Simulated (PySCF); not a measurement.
## Electronic structure of CH9OPSi2 in real space

```yaml
atoms:
  - { symbol: C, position_ang: [-1.6462, 0.0445, -0.9483] }
  - { symbol: Si, position_ang: [-0.2104, -0.1389, 0.3059] }
  - { symbol: O, position_ang: [-0.7520, 0.1556, 1.8242] }
  - { symbol: Si, position_ang: [1.4765, 1.4476, 0.0990] }
  - { symbol: P, position_ang: [0.3180, -2.3443, 0.2112] }
  - { symbol: H, position_ang: [-2.1502, 0.9991, -0.8262] }
  - { symbol: H, position_ang: [-2.3884, -0.7413, -0.8228] }
  - { symbol: H, position_ang: [-1.2876, -0.0100, -1.9718] }
  - { symbol: H, position_ang: [-1.4097, -0.3921, 2.2478] }
  - { symbol: H, position_ang: [0.9437, 2.7831, -0.1856] }
  - { symbol: H, position_ang: [2.3069, 1.5570, 1.3013] }
  - { symbol: H, position_ang: [2.3876, 1.1144, -1.0041] }
  - { symbol: H, position_ang: [0.8542, -2.2795, -1.0595] }
  - { symbol: H, position_ang: [1.5569, -2.1955, 0.8068] }
```

Geometry: GFN2-xTB.

All numbers below come from PBE0/pcSseg-1, SCF density, gas phase, non-relativistic (PySCF).

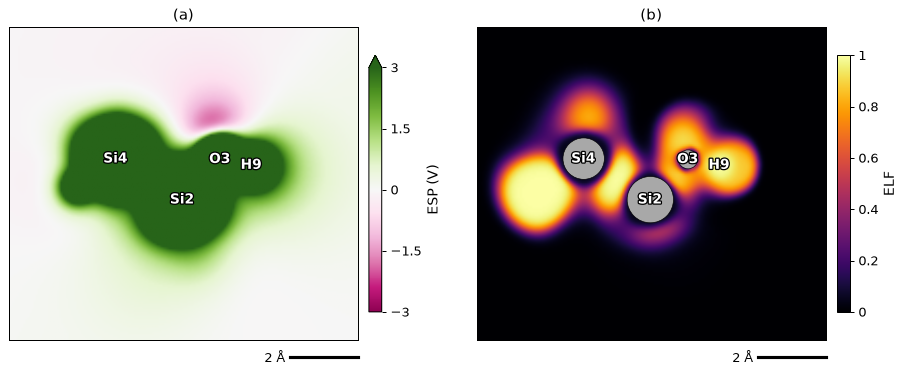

Figure 1. (a) electrostatic potential; (b) ELF on the plane of atoms O3, Si2 and Si4. Grey discs cover the atomic cores in the ELF map.

Read the bonding off the picture.

- The section cuts through Si, O and H sites.
- Si–O (1.64 Å): the ELF peaks at about 0.85 between the atoms; a polar covalent bond.
- Si–Si (2.32 Å): the ELF peaks at about 1 between the atoms, as expected for a shared electron pair.
- O–H (0.95 Å): the ELF climbs to about 1 towards the hydrogen, as it does in any bond to H: a covalent bond by its length.
- The ELF also peaks beside O3, away from the bonds: lone-pair regions.
- In this plane, outside the dense part of the molecule, the potential is most negative (−1.8 V) near O3.

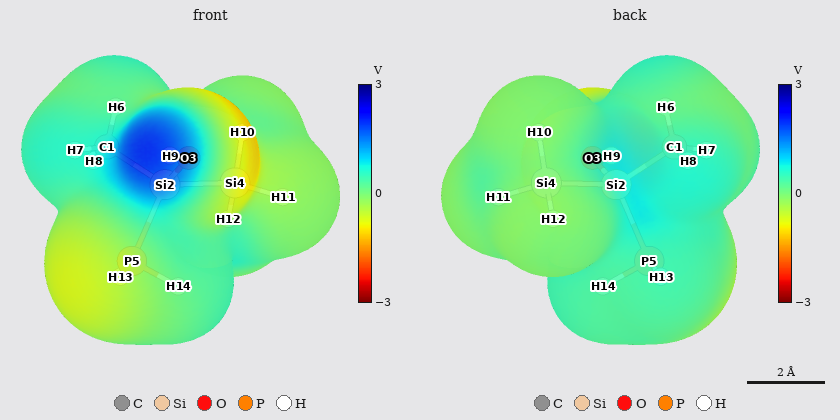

Figure 2. The electrostatic potential painted on the density surface at 0.001 e/bohr³, seen from the front and from behind; red is negative and blue positive.

Describe the electrostatic potential map.

The most negative region (about −1.1 V) lies over O3, the most positive (about +2.0 V) over H9. O3 is a likely acceptor of a hydrogen bond.

Run time: the PBE0/pcSseg-1 NMR shielding run behind this (14 atoms in its input) took 16 s on one thread of Intel Xeon 6975P-C, with a peak memory of 0.72 GiB. The host was shared, so the time is rough.
